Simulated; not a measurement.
## Geometry relaxation, with input and output: C10H8F2Mn (part 2 of 2)

The same run, continued: C10H8F2Mn (Mn(C5H4F)2), multiplicity 6; UKS r2SCAN-D4/def2-SVP. The geometry: GFN2-xTB start.

Geometry of the input (Å):
```
Mn -0.2309  0.2497  -0.0008
C  1.1835  0.1721  2.0234
F  2.5154  0.3277  2.1639
C  0.2364  1.2169  2.1268
C  -1.0469  0.6017  2.1129
C  -0.8681  -0.8022  1.9940
C  0.5236  -1.0738  1.9320
H  0.4588  2.2437  2.3694
H  -1.9742  1.0980  2.3602
H  -1.6400  -1.5478  2.1107
H  0.9965  -2.0408  1.9699
C  -0.2034  -1.1836  -2.0176
F  -0.4003  -2.5107  -2.1506
C  -1.2182  -0.2053  -2.1258
C  -0.5637  1.0584  -2.1179
C  0.8341  0.8368  -1.9981
C  1.0625  -0.5624  -1.9295
H  -2.2517  -0.3970  -2.3663
H  -1.0307  1.9994  -2.3708
H  1.6033  1.5845  -2.1201
H  2.0143  -1.0653  -1.9657
```

Output, continued:
```
Atom 20 at     2.296927    -0.196871    -1.389476 Å, force    -0.012060     0.001432    -0.005747 eV/Å
Dipole moment:    -0.464021     0.483424    -0.002363 e Å
Checks for a lower state left out: stability, starts, cluster_reference, orbital_swaps, neighbouring_geometries, increment
```

Trajectory as extended XYZ (Å, eV, eV/Å), 5 of the 19 frames kept, from step=1 to step=19:
```
21
Properties=species:S:1:pos:R:3:forces:R:3 step=1 energy=-47229.70761
Mn   -0.2309    0.2497   -0.0008   -0.0791   0.0792   0.0082
C     1.1835    0.1721    2.0234    0.4175  -0.0127   0.6084
F     2.5154    0.3277    2.1639   -0.4474  -0.0236  -0.3492
C     0.2364    1.2169    2.1268    0.3057  -0.1620   0.0628
C    -1.0469    0.6017    2.1129   -0.0184  -0.1645   0.1996
C    -0.8681   -0.8022    1.9940    0.0434   0.1220   0.2034
C     0.5236   -1.0738    1.9320    0.1822   0.2517   0.0630
H     0.4588    2.2437    2.3694    0.1020   0.4769  -0.1411
H    -1.9742    1.0980    2.3602   -0.3889   0.2203  -0.1670
H    -1.6400   -1.5478    2.1107   -0.3488  -0.2834  -0.2140
H     0.9965   -2.0408    1.9699    0.2293  -0.4294  -0.2230
C    -0.2034   -1.1836   -2.0176   -0.0020  -0.4214  -0.6056
F    -0.4003   -2.5107   -2.1506    0.0375   0.4475   0.3469
C    -1.2182   -0.2053   -2.1258    0.1569  -0.3088  -0.0608
C    -0.5637    1.0584   -2.1179    0.1558   0.0142  -0.2052
C     0.8341    0.8368   -1.9981   -0.1136  -0.0358  -0.2084
C     1.0625   -0.5624   -1.9295   -0.2583  -0.1757  -0.0622
H    -2.2517   -0.3970   -2.3663   -0.4808  -0.0862   0.1421
H    -1.0307    1.9994   -2.3708   -0.2070   0.3946   0.1656
H     1.6033    1.5845   -2.1201    0.2917   0.3388   0.2118
H     2.0143   -1.0653   -1.9657    0.4224  -0.2416   0.2247
21
Properties=species:S:1:pos:R:3:forces:R:3 step=5 energy=-47229.93225
Mn   -0.2667    0.2879   -0.0006   -0.0392   0.0410   0.0002
C     1.1955    0.1639    2.0177   -0.0542  -0.0107   0.0088
F     2.5205    0.3273    1.9989    0.0660   0.0072  -0.0084
C     0.2568    1.2153    2.1410   -0.0102  -0.0337   0.0125
C    -1.0406    0.6020    2.1247    0.0373  -0.0043  -0.0277
C    -0.8667   -0.8039    1.9620    0.0460   0.0133  -0.0191
C     0.5342   -1.0778    1.8760   -0.0342   0.0242   0.0065
H     0.4894    2.2703    2.2833    0.0041   0.0158   0.0068
H    -1.9899    1.1191    2.2729   -0.0114   0.0056   0.0073
H    -1.6620   -1.5499    1.9410   -0.0142  -0.0115   0.0004
H     1.0125   -2.0490    1.7545    0.0058  -0.0124  -0.0057
C    -0.1963   -1.1958   -2.0096    0.0117   0.0546  -0.0088
F    -0.4010   -2.5148   -1.9809   -0.0093  -0.0659   0.0094
C    -1.2179   -0.2257   -2.1382    0.0340   0.0092  -0.0129
C    -0.5648    1.0520   -2.1312    0.0025  -0.0373   0.0266
C     0.8355    0.8355   -1.9690   -0.0142  -0.0454   0.0196
C     1.0657   -0.5728   -1.8739   -0.0230   0.0352  -0.0064
H    -2.2800   -0.4263   -2.2764   -0.0164  -0.0037  -0.0066
H    -1.0520    2.0159   -2.2857   -0.0052   0.0113  -0.0074
H     1.6062    1.6072   -1.9559    0.0118   0.0136  -0.0009
H     2.0217   -1.0804   -1.7507    0.0124  -0.0063   0.0056
21
Properties=species:S:1:pos:R:3:forces:R:3 step=10 energy=-47229.94123
Mn   -0.4036    0.4428   -0.0012    0.0299  -0.0313   0.0010
C     1.1887    0.0252    1.8962    0.0876   0.0092  -0.0274
F     2.5257    0.0608    1.7691   -0.2837  -0.0071   0.0315
C     0.3711    1.1549    2.1462    0.0200  -0.0580  -0.0147
C    -0.9847    0.6745    2.1702   -0.0009  -0.0367   0.0531
C    -0.9612   -0.7346    1.9180    0.0082   0.0604   0.0119
C     0.3961   -1.1364    1.7277    0.0232   0.0362  -0.0105
H     0.7166    2.1735    2.3420   -0.0276  -0.1094  -0.0312
H    -1.8661    1.2662    2.4410    0.1156  -0.0753  -0.0477
H    -1.8296   -1.3999    1.9073    0.0751   0.0670  -0.0022
H     0.7641   -2.1376    1.4871   -0.0445   0.1187   0.0311
C    -0.0591   -1.1926   -1.8803   -0.0143  -0.0928   0.0293
F    -0.1372   -2.5258   -1.7326    0.0163   0.2930  -0.0374
C    -1.1628   -0.3426   -2.1371    0.0618  -0.0205   0.0165
C    -0.6398    0.9965   -2.1804    0.0333  -0.0033  -0.0545
C     0.7695    0.9313   -1.9343   -0.0587  -0.0066  -0.0131
C     1.1285   -0.4360   -1.7280   -0.0381  -0.0201   0.0109
H    -2.1935   -0.6576   -2.3202    0.1088   0.0242   0.0299
H    -1.2040    1.8930   -2.4604    0.0738  -0.1210   0.0505
H     1.4626    1.7779   -1.9417   -0.0697  -0.0746   0.0040
H     2.1187   -0.8334   -1.4887   -0.1162   0.0481  -0.0308
21
Properties=species:S:1:pos:R:3:forces:R:3 step=15 energy=-47229.96331
Mn   -0.4152    0.4576   -0.0011   -0.0184   0.0182   0.0000
C     1.1464   -0.1552    1.8460   -0.0181  -0.0065   0.0272
F     2.4658   -0.2920    1.6812    0.0028   0.0000  -0.0072
C     0.4929    1.0670    2.1265    0.0032  -0.0139  -0.0047
C    -0.9098    0.7683    2.1931    0.0159   0.0173  -0.0176
C    -1.0797   -0.6257    1.9341    0.0218  -0.0174  -0.0002
C     0.2065   -1.2012    1.7018   -0.0237   0.0141   0.0018
H     0.9756    2.0281    2.3060   -0.0071  -0.0123  -0.0050
H    -1.6964    1.4696    2.4785    0.0088  -0.0089   0.0004
H    -2.0262   -1.1693    1.9495    0.0103   0.0091  -0.0002
H     0.4342   -2.2375    1.4515   -0.0035   0.0107  -0.0068
C     0.1242   -1.1575   -1.8291    0.0075   0.0199  -0.0299
F     0.2188   -2.4778   -1.6430   -0.0004  -0.0040   0.0071
C    -1.0771   -0.4691   -2.1142    0.0149  -0.0049   0.0071
C    -0.7341    0.9216   -2.2023   -0.0175  -0.0144   0.0159
C     0.6664    1.0505   -1.9529    0.0166  -0.0213   0.0010
C     1.2014   -0.2505   -1.7045   -0.0141   0.0217  -0.0012
H    -2.0551   -0.9227   -2.2780    0.0130   0.0067   0.0050
H    -1.4110    1.7264   -2.4954    0.0085  -0.0085  -0.0006
H     1.2407    1.9782   -1.9890   -0.0093  -0.0097   0.0008
H     2.2316   -0.5087   -1.4587   -0.0112   0.0043   0.0072
21
Properties=species:S:1:pos:R:3:forces:R:3 step=19 energy=-47229.97143
Mn   -0.4636    0.4908   -0.0017    0.0061  -0.0131   0.0001
C     1.0922   -0.3212    1.7856   -0.0083   0.0014   0.0017
F     2.3779   -0.6147    1.5642   -0.0271   0.0044   0.0047
C     0.6060    0.9687    2.0975   -0.0137  -0.0144  -0.0016
C    -0.8197    0.8476    2.2067    0.0156  -0.0200   0.0089
C    -1.1704   -0.5141    1.9452    0.0141   0.0124   0.0031
C     0.0261   -1.2422    1.6666    0.0002   0.0254  -0.0044
H     1.2098    1.8624    2.2583   -0.0074  -0.0139  -0.0035
H    -1.5028    1.6349    2.5314    0.0097  -0.0091  -0.0076
H    -2.1759   -0.9364    1.9973    0.0156   0.0065  -0.0018
H     0.1181   -2.2935    1.3930   -0.0020   0.0124   0.0059
C     0.2946   -1.1106   -1.7764   -0.0019   0.0081  -0.0003
F     0.5464   -2.4031   -1.5440   -0.0031   0.0264  -0.0044
C    -0.9785   -0.5862   -2.0943    0.0163   0.0137   0.0054
C    -0.8122    0.8338   -2.2139    0.0199  -0.0138  -0.0087
C     0.5597    1.1434   -1.9530   -0.0113  -0.0133  -0.0069
C     1.2491   -0.0737   -1.6642   -0.0256   0.0023   0.0032
H    -1.8911   -1.1624   -2.2497    0.0139   0.0071   0.0028
H    -1.5771    1.5392   -2.5447    0.0083  -0.0094   0.0069
H     1.0142    2.1342   -2.0145   -0.0070  -0.0146   0.0024
H     2.2969   -0.1969   -1.3895   -0.0121   0.0014  -0.0057
```

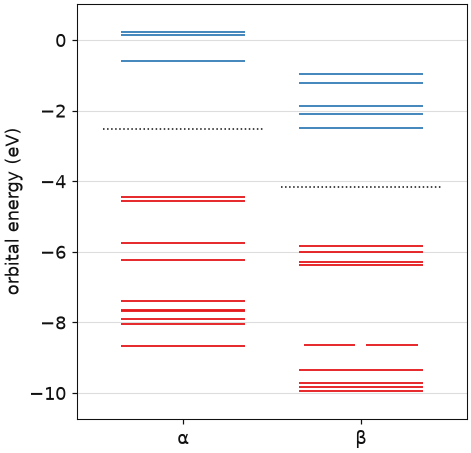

Figure 1. Orbital energies near the frontier for α and β spins; the dotted line parts filled from empty levels, and levels within 0.02 eV of each other stand side by side. α: highest filled −4.44 eV, lowest empty −0.60 eV, 3.84 eV apart; β: highest filled −5.83 eV, lowest empty −2.49 eV, 3.34 eV apart.

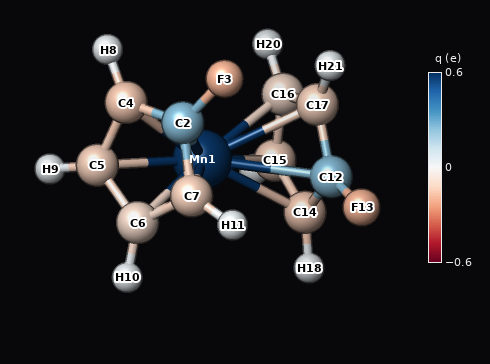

Figure 2. Mulliken charges, as the colour of each atom (ball-and-stick view, seen at a tilt; atoms are numbered from 1 in the order of the input). By element: Mn +0.58, C −0.15 to +0.25, F −0.20 and H +0.03 to +0.04 e.

Key numbers:

| quantity | value |
| --- | --- |
| outcome | converged |
| total energy | −47229.9715 eV |
| mean-field energy | −47229.7654 eV |
| dispersion energy | −0.2060 eV |
| ⟨S²⟩ | 8.766 |
| HOMO (either spin) | −4.44 eV |
| LUMO (either spin) | −2.49 eV |
| largest force (length of the vector) at the end | 0.028 eV/Å |
| dipole moment | 3.22 D |
| wall time | 3.6 min (CPU time 27 min) |
| peak memory | 0.59 GiB |

Hardware: 8 threads of Arm Neoverse N1. The host was shared, and the program was a development build.
